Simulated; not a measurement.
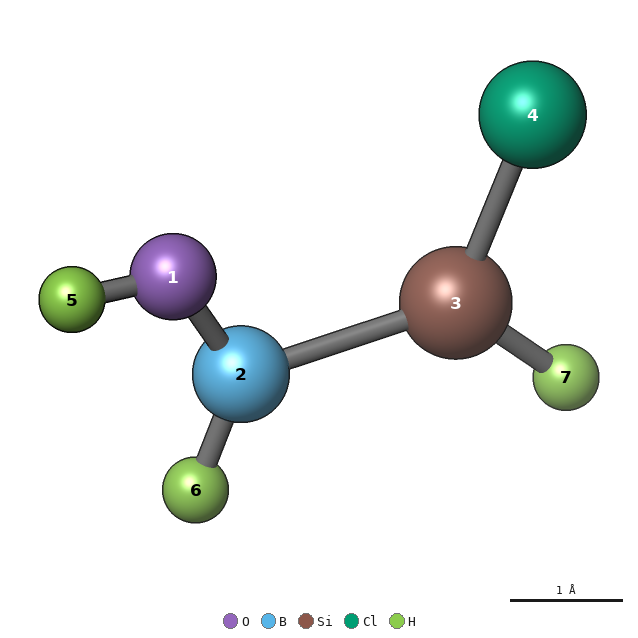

Atoms carry their numbers in the input. Charge +1, singlet. Computed geometry: PBE0-D4/def2-TZVP optimisation. No frequency run is at hand to confirm it as a minimum.

What are the angles B2–O1–H5, O1–B2–Si3, O1–B2–H6, Si3–B2–H6, B2–Si3–Cl4, B2–Si3–H7, Cl4–Si3–H7?

```tsv
angle	degrees
B2–O1–H5	117.5
O1–B2–Si3	111.0
O1–B2–H6	129.0
Si3–B2–H6	119.9
B2–Si3–Cl4	119.7
B2–Si3–H7	127.9
Cl4–Si3–H7	112.4
```

The PBE0-D4/def2-TZVP relaxation behind this (7 atoms in its input) took 27 s on 2 threads of Arm Neoverse V2. The host was shared with other jobs. The program was a development build.
